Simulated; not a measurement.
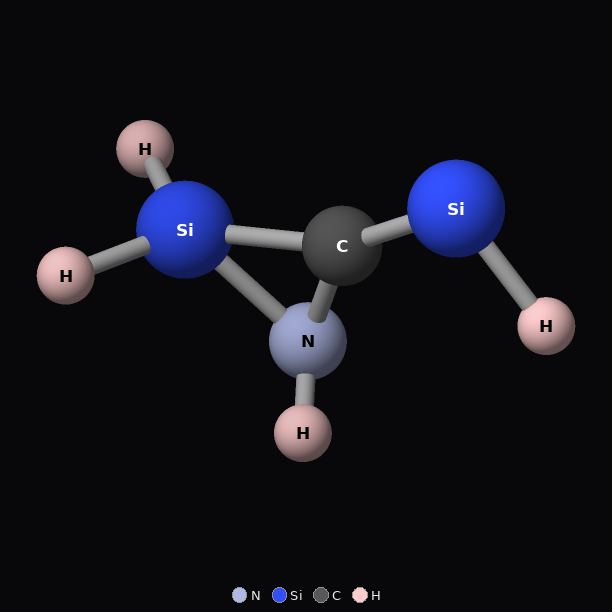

State: charge −1, singlet. The computed structure is the end point of a PBE0-D4/def2-TZVPD optimisation. No frequency run is at hand to confirm it as a minimum. Level of theory: RKS PBE0-D4/def2-TZVPPD.

Q: Estimate the dispersion correction.

A: −19.6 kJ/mol.

Q: Give the HOMO energy (Kohn–Sham orbital) at this level.

A: −0.45 eV.

Cost: the PBE0-D4/def2-TZVPPD run behind this (8 atoms in its input) needed 4.8 s of wall time on 2 threads of Arm Neoverse V2. The host was shared, and the program was a development build.
